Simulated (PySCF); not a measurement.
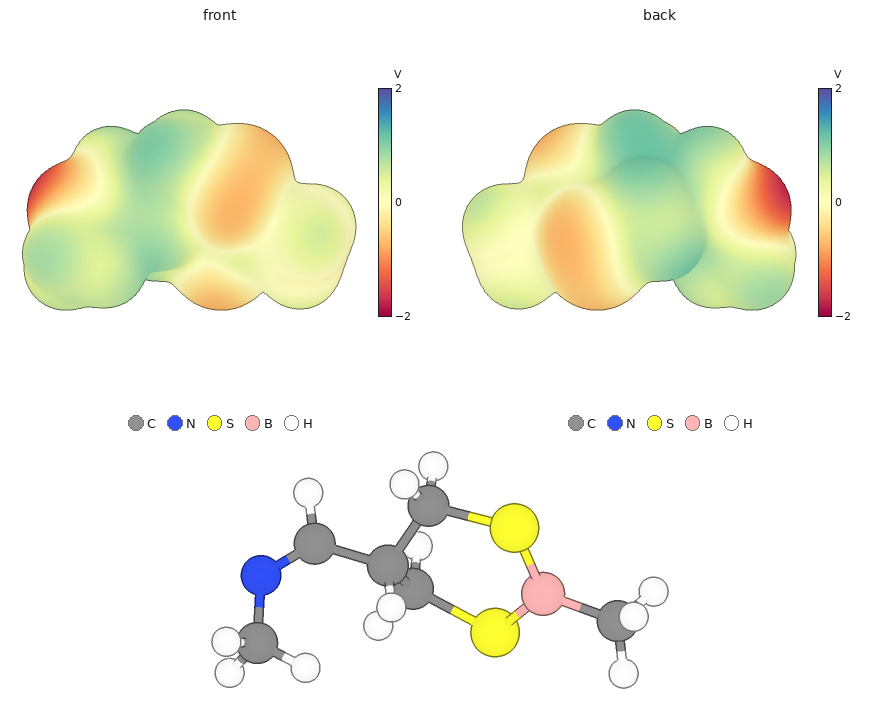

The picture shows: C₆H₁₂BNS₂. The electrostatic potential painted on the density surface at 0.002 e/bohr³, seen from the front and from behind; red is negative and blue positive. The bare structure is drawn below in the same view.

Geometry: GFN2-xTB.

Method: PBE0/pcSseg-1, SCF density, gas phase, non-relativistic in PySCF 2.14.0.

```xyz
22

C     3.1509   -0.1128   -1.2460
N     3.1394    0.1953    0.1480
C     2.1121    0.3361    0.8484
C     0.6474    0.2266    0.4691
C     0.1815   -1.1739    0.8476
S    -1.4733   -1.6225    0.1803
B    -2.4371   -0.1146    0.1556
C    -3.9353   -0.2284   -0.3463
S    -1.8612    1.5125    0.6285
C    -0.1303    1.3001    1.2128
H     3.6971   -1.0496   -1.3646
H     2.1716   -0.2078   -1.7263
H     3.7277    0.6662   -1.7466
H     2.2879    0.5528    1.8985
H     0.5229    0.3728   -0.6090
H     0.1416   -1.2903    1.9315
H     0.8535   -1.9283    0.4382
H    -4.0792   -1.0515   -1.0435
H    -4.2834    0.6864   -0.8219
H    -4.6023   -0.4137    0.4964
H     0.3289    2.2777    1.0642
H    -0.1708    1.0863    2.2820
```

Where is the surface potential most negative and most positive?

Answer. The most negative region (about −1.7 V, or −39 kcal/mol for a unit charge) lies over N2, the most positive (about +1.2 V, or +28 kcal/mol for a unit charge) over C3, C4, H16 and H22. N2 is a likely acceptor of a hydrogen bond.

What dipole moment does the calculation give?

Answer. Its dipole moment is 0.68 D.

The PBE0/pcSseg-1 NMR shielding run behind this (22 atoms in its input) took 2.2 min (wall time) on one thread of Arm Neoverse N1, with a peak memory of 1.1 GiB. The host was shared, so the time is rough.
